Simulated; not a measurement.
# KNi: one candidate of a structure search

Aim: relax a trial structure of KNi and see where it ends.

Method: DFT PBE, scalar-relativistic, plane waves, PAW.

2 further runs of the same task are left out: 1 that didn't finish, 1 set aside as unsound or not needed.

**1. Starting point**

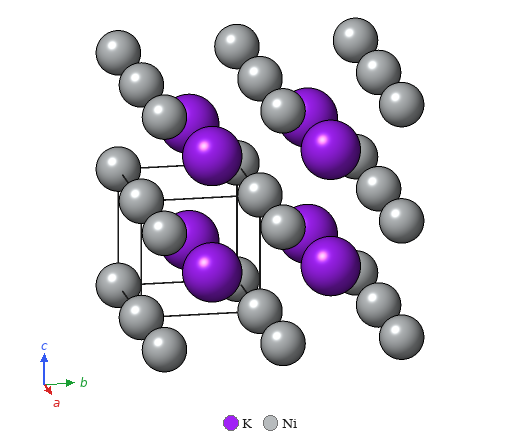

The starting structure, seen slightly off an axis (potassium purple, nickel light grey). 2×2×2 cells are drawn. Atoms on the faces are drawn again on the opposite ones.

Coordinates:

```
CELL_PARAMETERS angstrom
3.83757 0.00000 0.00000
0.00000 3.83757 0.00000
0.00000 0.00000 3.83757
ATOMIC_POSITIONS crystal
K 0.50000 0.50000 0.50000
Ni 0.00000 0.00000 0.00000
```

The cell is invented: random cell by space group and Wyckoff sites (Pm-3m, No. 221). The dimensions are guesses.

**2. A first look at the guess**

input.yaml

```yaml
crystal:
  lattice:
    - [3.83756517, 0.0, 0.0]
    - [0.0, 3.83756517, 0.0]
    - [0.0, 0.0, 3.83756517]
  atoms:
    - { symbol: K, position: [0.5, 0.5, 0.5] }
    - { symbol: Ni, position: [0.0, 0.0, 0.0], spin: 2.0 }
basis:
  ecutwfc: 420
kpoints:
  mp_grid: { grid: [4, 4, 4] }
hamiltonian:
  xc: pbe
scf:
  occupations: { method: gaussian, width: 0.1 }
  lower_state_search: "off"
output:
  forces: true
  stress: true
  eigenvalues: true
  populations: true
magnetization:
  spin_polarized: true
```

Run with:

```console
$ dft run input.yaml --threads 1 --pin off --max-ram 2048MiB --backend cpu --events-out ev --progress --plain --runs-dir out
```

Output, shortened:

```text
[...]
SCF converged after 12 iterations
Magnetization: 0.7950 μB (13.8975 up, 13.1025 down)
Absolute magnetization: 0.9518 μB (∫|ρ↑−ρ↓|, with the PAW one-centre terms)
Spin contamination: 0.0528 ħ² per cell (⟨S²⟩ above its minimum at these occupations)
Per-site moments (μB) at R_I (Å): [(-0.018474383580871022, 1.3709144319330686), (0.8713246685907746, 1.3709144319330686)]
Free energy (F): -7375.372796 eV
[...]
E sigma→0 (E₀):  -7375.363276 eV
Entropy (-TS):   -0.019040 eV (-9.520 meV/atom)
Fermi energy:    5.533018 eV
[...]
--- Forces (eV/Å), atoms counted from 1 ---
  atom   1  K      0.00000000     0.00000000     0.00000000
  atom   2  Ni    -0.00000000     0.00000000     0.00000000
[...]
--- Stress (GPa, compression-positive) ---
        0.476557       0.000000       0.000000
       -0.000000       0.476557       0.000000
        0.000000       0.000000       0.476557
  P = ⅓ Tr σ = 0.4766 GPa (4.766 kbar)
--- Band table (eV; the first three rows and the last of 20) ---
  k-point 0 ↑: bands = ["-96.9114", "-57.3349", "-57.3349", "-57.3349", "-24.6340", "-8.0477", "-8.0477", "-8.0477", "2.0467", "3.9959", "3.9959", "4.8193", "4.8193", "4.8193", "10.2413", "10.2413", "12.1468", "12.1468", "12.1468"]
[...]
--- Löwdin populations: 2 sites ---
  site symbol       q [e]    m [muB]
     0      K      8.5047    -0.0367
     1     Ni     18.2626     0.8865
  spilling = 0.008619 (of n_electrons = 27.000000)
```

Wall time 2.6 s (1 thread of Arm Neoverse V1, shared host); peak memory 0.29 GiB.

By site:

```
atom  moment in the atom's sphere (μB)  Löwdin electrons
  K1                             -0.02              8.50
 Ni2                              0.87             18.26
```

The Löwdin counts miss 0.23 of the 27 electrons, which the atomic orbitals do not span, so they are no charges.

From the probe: pressure 0.5 GPa, largest force 0.00 eV/Å, gap on this mesh none (metal). A guess like this is first relaxed loosely on the coarse mesh.

**3. A loose first relaxation**

Edit input.yaml of step 2 so:

```diff
@@ -24 +24,6 @@
   spin_polarized: true
+relax:
+  adjacent_minimum: "off"
+  f_tol: 0.04
+  max_steps: 70
+  cell: { stress_tol: 0.4 }
```

Run with:

```console
$ dft run input.yaml --threads 1 --pin off --max-ram 2048MiB --backend cpu --events-out ev --progress --plain --runs-dir out
```

Output, shortened:

```text
Warning: RAYON_NUM_THREADS=1 ignored (pool sized by the plan → 1); use --threads N
[...]
Pseudopotentials: kind: paw
Pseudopotential: K, paw, valence charge 9, recommended cutoff 420 eV (normal), K.paw
Pseudopotential: Ni, paw, valence charge 18, recommended cutoff 420 eV (normal), Ni.paw
Functional definition: PBE
[...]
Crystal: 2 atoms, lattice volume = 56.515 Å³
Basis set: ecut = 420 eV, 1141 PW (Γ), exchange–correlation on 54×54×54 points (8 copies of the dense FFT grid, shifted against one another)
Bands: 19, of which v1, the nominal top of the filled ones, is band 14 counted from 1 (13 counted from 0)
Symmetry: 48 space group operations
Space group: Pm-3m (ITA 221), of the structure as read, at distance tolerance 3.8e-5 Å
Magnetic group: BNS 221.92 (UNI 1594), of the structure as read, at distance tolerance 3.8e-5 Å
k-points: 10 of 64
[...]
Starting moments: Σ|m| = 2 μB on 1 of 2 sites
[...]
  P = ⅓ Tr σ = 0.3075 GPa (3.075 kbar)
--- Band table (eV; the first three rows and the last of 20) ---
  k-point 0 ↑: bands = ["-97.0108", "-57.4342", "-57.4342", "-57.4342", "-24.7437", "-8.1598", "-8.1598", "-8.1598", "1.9715", "3.9044", "3.9044", "4.7213", "4.7213", "4.7213", "10.1355", "10.1355", "11.9972", "11.9972", "11.9972"]
[...]
--- Relaxed structure (2 steps of the walk, 2 accepted, 1 SCFs on fresh bases) ---
  F+E_penalty+E_count = -7375.37437834 eV   max|allowed force component| = 3.287e-31 eV/Å   (the final SCF, on the basis selected at the relaxed cell)
  cell:  # Å, volume = 57.1583 Å³
    - [3.8520613393853, -3.611118645726067e-35, 1.925929944387236e-34]
    - [-4.012354050806741e-36, 3.8520613393853, 0.0]
    - [1.925929944387236e-34, 0.0, 3.8520613393853]
  atoms:
    - { symbol: K, position: [0.5, 0.5, 0.5] }
    - { symbol: Ni, position: [6.534667609968466e-37, -1.96040028299054e-37, 0.0] }
--- Löwdin populations: 2 sites ---
  site symbol       q [e]    m [muB]
     0      K      8.5065    -0.0376
     1     Ni     18.2622     0.8904
  spilling = 0.008570 (of n_electrons = 27.000000)
```

Run time: 6.1 s. Hardware: 1 thread of Arm Neoverse V1, shared host; peak memory 0.3 GiB.

Step by step:

```
step  E - E(step 1) (eV/cell)  largest force component (eV/Å)  pressure (GPa)  volume (Å³)
   1                   0.0000                          0.0000            0.48        56.52
   2                  -0.0015                          0.0000            0.31        57.16
   3                  -0.0016                          0.0000            0.31        57.16
```

Step 1 is the start. Step 3 repeats the geometry before it on a plane-wave basis chosen anew for that cell, so its energy need not be comparable with the rows above.

|  | before | after | change |
| --- | --- | --- | --- |
| a (Å) | 3.838 | 3.852 | +0.4 % |
| b (Å) | 3.838 | 3.852 | +0.4 % |
| c (Å) | 3.838 | 3.852 | +0.4 % |
| volume (Å³/atom) | 28.26 | 28.58 | +1.1 % |
| shortest distance (Å) | 3.323 | 3.336 | +0.4 % |
| space group (0.01 Å) | Pm-3m | Pm-3m | same |

The run keeps the 48 symmetry operations of the start, so it could not have lowered the symmetry.

By site:

```
atom  moment in the atom's sphere (μB)  Löwdin electrons
  K1                             -0.02              8.51
 Ni2                              0.88             18.26
```

The Löwdin counts miss 0.23 of the 27 electrons, which the atomic orbitals do not span, so they are no charges.

**4. Final relaxation**

The end of the coarse run is made exact in the group found at a tolerance of 0.06 Å and reduced to its primitive cell.

input.yaml

```yaml
crystal:
  lattice:
    - [3.8520613394, 0.0, 0.0]
    - [0.0, 3.8520613394, 0.0]
    - [0.0, 0.0, 3.8520613394]
  atoms:
    - { symbol: K, position: [0.5, 0.5, 0.5] }
    - { symbol: Ni, position: [0.0, 0.0, 0.0], spin: 0.96 }
basis:
  ecutwfc: 420
kpoints:
  mp_grid: { grid: [14, 14, 14] }
hamiltonian:
  xc: pbe
scf:
  occupations: { method: gaussian, width: 0.1 }
output:
  forces: true
  stress: true
  eigenvalues: true
  populations: true
  write_density: true
  write_potential: true
  elf: true
  volumetric_format: npy
magnetization:
  spin_polarized: true
relax:
  adjacent_minimum: "off"
  f_tol: 0.01
  max_steps: 80
  cell: { stress_tol: 0.05 }
```

Run with:

```console
$ dft run input.yaml --threads 1 --pin off --max-ram 2048MiB --backend cpu --events-out ev --progress --plain --runs-dir out
```

Output, shortened:

```text
Warning: RAYON_NUM_THREADS=1 ignored (pool sized by the plan → 1); use --threads N
[...]
[... 4 set-up lines as earlier in the session ...]
[...]
Crystal: 2 atoms, lattice volume = 57.158 Å³
Basis set: ecut = 420 eV, 1141 PW (Γ), exchange–correlation on 54×54×54 points (8 copies of the dense FFT grid, shifted against one another)
Bands: 18, of which v1, the nominal top of the filled ones, is band 14 counted from 1 (13 counted from 0)
[... 1 set-up line as earlier in the session ...]
Space group: Pm-3m (ITA 221), of the structure as read, at distance tolerance 3.9e-5 Å
Magnetic group: BNS 221.92 (UNI 1594), of the structure as read, at distance tolerance 3.9e-5 Å
k-points: 120 of 2744
[...]
Starting moments: Σ|m| = 0.96 μB on 1 of 2 sites
[...]
  k-point 0 ↑: bands = ["-97.3070", "-57.7288", "-57.7288", "-57.7288", "-24.9980", "-8.4193", "-8.4193", "-8.4193", "1.7666", "3.6304", "3.6304", "4.4404", "4.4404", "4.4404", "9.8732", "9.8732", "11.6192", "11.6192"]
[...]
--- Relaxed structure (3 steps of the walk, 3 accepted, 1 SCFs on fresh bases) ---
  F+E_penalty+E_count = -7375.38178111 eV   max|allowed force component| = 2.722e-29 eV/Å   (the final SCF, on the basis selected at the relaxed cell)
  cell:  # Å, volume = 58.7089 Å³
    - [3.8865834338849674, 1.6049416203226965e-35, 1.4444474582904269e-34]
    - [-8.024708101613482e-35, 3.8865834338849674, -1.6049416203226965e-35]
    - [1.7654357823549661e-34, -1.6049416203226965e-35, 3.8865834338849674]
  atoms:
    - { symbol: K, position: [0.49999999999999994, 0.49999999999999994, 0.49999999999999994] }
    - { symbol: Ni, position: [-6.249673144402457e-36, -1.041612190764058e-36, -1.0416121907943728e-36] }
--- Löwdin populations: 2 sites ---
  site symbol       q [e]    m [muB]
     0      K      8.5521    -0.0178
     1     Ni     18.2313     0.9533
  spilling = 0.008023 (of n_electrons = 27.000000)
```

Wall time 86 s (1 thread of Arm Neoverse V1, shared host); peak memory 0.48 GiB.

The steps of the relaxation:

| step | energy from step 1 (eV/cell) | largest force component (eV/Å) | pressure (GPa) | volume (Å³) |
| --- | --- | --- | --- | --- |
| 1 | 0.0000 | 0.0000 | 0.37 | 57.16 |
| 2 | -0.0009 | 0.0000 | 0.25 | 57.66 |
| 3 | -0.0017 | 0.0000 | 0.01 | 58.71 |
| 4 | -0.0018 | 0.0000 | 0.01 | 58.71 |

Step 1 is the start. Step 4 repeats the geometry before it on a plane-wave basis chosen anew for that cell, so its energy need not be comparable with the rows above.

|  | before | after | change |
| --- | --- | --- | --- |
| a (Å) | 3.852 | 3.887 | +0.9 % |
| b (Å) | 3.852 | 3.887 | +0.9 % |
| c (Å) | 3.852 | 3.887 | +0.9 % |
| volume (Å³/atom) | 28.58 | 29.35 | +2.7 % |
| shortest distance (Å) | 3.336 | 3.366 | +0.9 % |
| space group (0.01 Å) | Pm-3m | Pm-3m | same |

The run keeps the 48 symmetry operations of the start, so it could not have lowered the symmetry.

Per atom:

```
atom  moment in the atom's sphere (μB)  Löwdin electrons
  K1                             -0.01              8.55
 Ni2                              0.94             18.23
```

The Löwdin counts miss 0.22 of the 27 electrons, which the atomic orbitals do not span, so they are no charges.

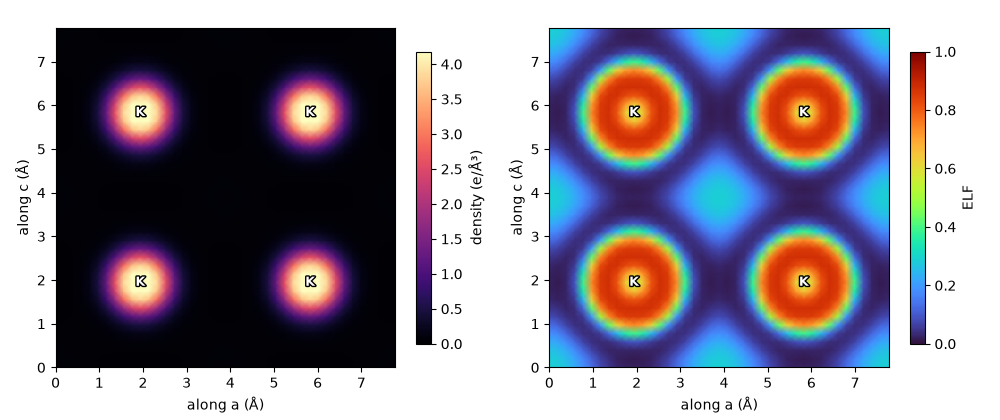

Density (left) and ELF (right) in a lattice plane of the grid's cell (edges 3.89 and 3.89 Å, at 0.500 of the third edge), which holds K. Only atoms in the plane are labelled. Both are smooth fields of the valence electrons: close to the nuclei they are not physical.

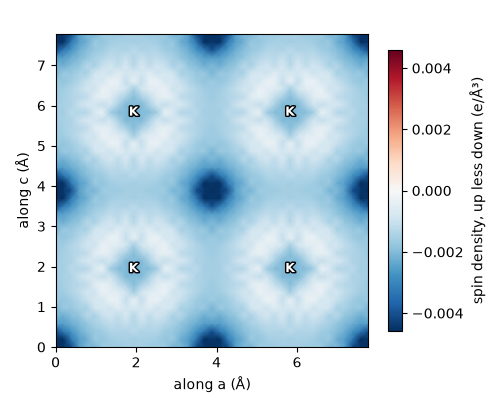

Spin density in a lattice plane of the grid's cell (edges 3.89 and 3.89 Å, at 0.500 of the third edge), which holds K.

**5. Variant: ecutwfc 33.1 Ry**

input.yaml

```yaml
crystal:
  lattice:
    - [3.8865834339, 0.0, 0.0]
    - [0.0, 3.8865834339, 0.0]
    - [0.0, 0.0, 3.8865834339]
  atoms:
    - { symbol: K, position: [0.5, 0.5, 0.5] }
    - { symbol: Ni, position: [0.0, 0.0, 0.0], spin: 0.96 }
basis:
  ecutwfc: "33.1 Ry"
kpoints:
  mp_grid: { grid: [14, 14, 14] }
hamiltonian:
  xc: pbe
scf:
  occupations: { method: gaussian, width: 0.1 }
output:
  forces: true
  eigenvalues: true
  stress: true
magnetization:
  spin_polarized: true
```

Run with:

```console
$ dft run input.yaml --threads 1 --pin off --max-ram 2048MiB --backend cpu --events-out ev --progress --plain --runs-dir out
```

Output, shortened:

```text
Warning: RAYON_NUM_THREADS=1 ignored (pool sized by the plan → 1); use --threads N
[...]
[... 4 set-up lines as earlier in the session ...]
[...]
Crystal: 2 atoms, lattice volume = 58.709 Å³
Basis set: ecut = 450.3484423711014 eV, 1309 PW (Γ), exchange–correlation on 54×54×54 points (8 copies of the dense FFT grid, shifted against one another)
Bands: 18, of which v1, the nominal top of the filled ones, is band 14 counted from 1 (13 counted from 0)
[... 2 set-up lines as earlier in the session ...]
Magnetic group: BNS 221.92 (UNI 1594), of the structure as read, at distance tolerance 3.9e-5 Å
k-points: 120 of 2744
[...]
Starting moments: Σ|m| = 0.96 μB on 1 of 2 sites
[...]
Absolute magnetization: 0.9817 μB (∫|ρ↑−ρ↓|, with the PAW one-centre terms)
Spin contamination: 0.0267 ħ² per cell (⟨S²⟩ above its minimum at these occupations)
Per-site moments (μB) at R_I (Å): [(-0.011827596815585505, 1.3884254949201276), (0.9353848950979284, 1.3884254949201276)]
Free energy (F): -7375.382566 eV
[...]
E sigma→0 (E₀):  -7375.375239 eV
Entropy (-TS):   -0.014654 eV (-7.327 meV/atom)
Fermi energy:    5.275817 eV
[...]
--- Forces (eV/Å), atoms counted from 1 ---
  atom   1  K      0.00000000    -0.00000000     0.00000000
  atom   2  Ni    -0.00000000     0.00000000    -0.00000000
[...]
--- Stress (GPa, compression-positive) ---
        0.005920       0.000000       0.000000
        0.000000       0.005920       0.000000
        0.000000       0.000000       0.005920
  P = ⅓ Tr σ = 0.0059 GPa (0.059 kbar)
--- Band table (eV; the first three rows and the last of 240) ---
  k-point 0 ↑: bands = ["-97.3085", "-57.7298", "-57.7298", "-57.7298", "-24.9983", "-8.4195", "-8.4195", "-8.4195", "1.7665", "3.6300", "3.6300", "4.4400", "4.4400", "4.4400", "9.8728", "9.8728", "11.6186", "11.6186"]
[...]
```

Run time: 23 s. Hardware: 1 thread of Arm Neoverse V1, shared host; peak memory 0.48 GiB.

```
    run     ending  energy change  pressure (GPa)  gap (eV)  abs. moment (μB)  force (eV/Å)  cycles  time
 step 4  converged              0             0.0      0.00              0.98          0.00       -  86 s
variant  converged  -0.4 meV/atom             0.0      0.00              0.98          0.00      13  23 s
```

Changing the cutoff leaves the energy as it was (-0.4 meV/atom).

**6. Outcome**

```
                              quantity                                                                      value
symmetry at the end (tolerance 0.05 Å)                                                space group Pm-3m (No. 221)
                     conventional cell  a = 3.887 Å, b = 3.887 Å, c = 3.887 Å, α = 90.00°, β = 90.00°, γ = 90.00°
                                volume                                                              29.35 Å³/atom
              energy over the elements                                                              +1.07 eV/atom
                       gap on the mesh                                                               none (metal)
                          total moment                                                               0.89 μB/cell
```

In words: The space group Pm-3m (No. 221) is kept, and the volume per atom grows by 3.9 % from the first guess. With a positive formation energy it can't be a ground state. No finished test with a distortion of lower symmetry is shown, so the end may be a saddle point. Other magnetic orders were not searched.
